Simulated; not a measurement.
```yaml
crystal:
  periodic: [false, false, false]
  atoms:
    - {symbol: Zn, position_ang: [0.433500, -1.350200, 0.752500]}
    - {symbol: In, position_ang: [-0.436300, 0.667800, -0.541300]}
    - {symbol: H, position_ang: [1.631000, -2.102000, 1.807300]}
    - {symbol: H, position_ang: [-1.969500, 0.797600, -1.566300]}
    - {symbol: H, position_ang: [0.286300, 2.222800, -0.442200]}
basis:
  gaussian: {orbitals: def2-TZVPP}
hamiltonian: {xc: pbe0, dispersion: d4}
output: {forces: true, orbitals: {seedname: orbitals}}
```

Geometry: atoms displaced at random (about 0.1 Å) from a stationary point of GFN2-xTB.

Work out the structure from the coordinates.

The molecule is H3InZn. Its SMILES string is `[ZnH][InH2]`. All atoms lie on one plane. Coordination: 1 Zn bent; 1 In trigonal planar.

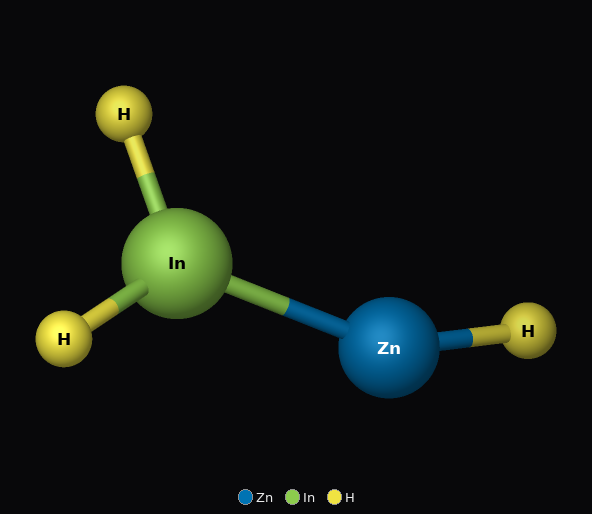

Simulated data, not a measurement (program: the program).

Cost: the PBE0-D4/def2-TZVPP run behind this (5 atoms in its input) took 3.2 s on 4 threads (processor not recorded). The program was a development build.
